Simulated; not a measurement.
# Layer-resolved density of states of F-SiSi-F chair monolayer

The density of states of F-SiSi-F chair monolayer, projected onto the atoms of each layer (PBE-D3(BJ), 36 × 36 k-points in the plane). Symbols along the top name the layers, the dashed line is the valence edge. The brightest or darkest 1 % of values share one colour.

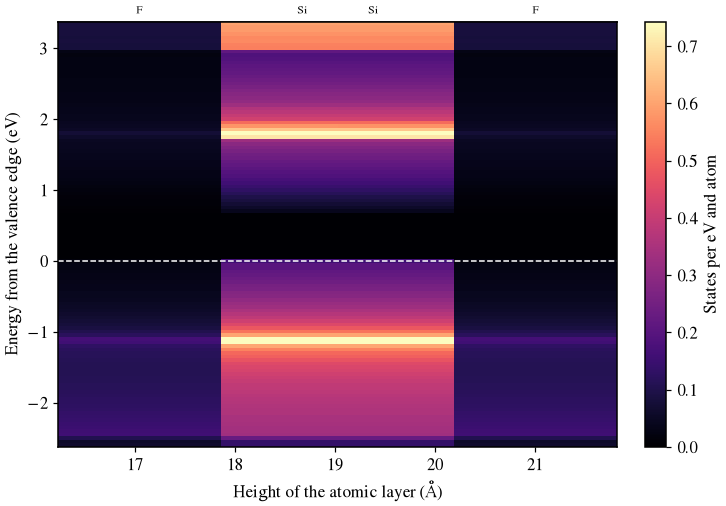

On this mesh of k-points the gap is 0.65 eV, and no layer has states in it. In the top 1 eV of the valence band the Si layers at 18.7 and 19.4 Å have the most states per atom (0.29 per eV), in the lowest 1 eV of the conduction band the Si layers at 18.7 and 19.4 Å (0.15). Whether such a sheet can be made isn't tested here.

Unless a measurement is named, the values are calculated.

Measured cost: 32 s on 4 threads of Arm Neoverse V2, shared host (SCF, bands and DOS, PBE-D3(BJ), SiF, 4 atoms, k-mesh 36×36×1, cutoff 420 eV).
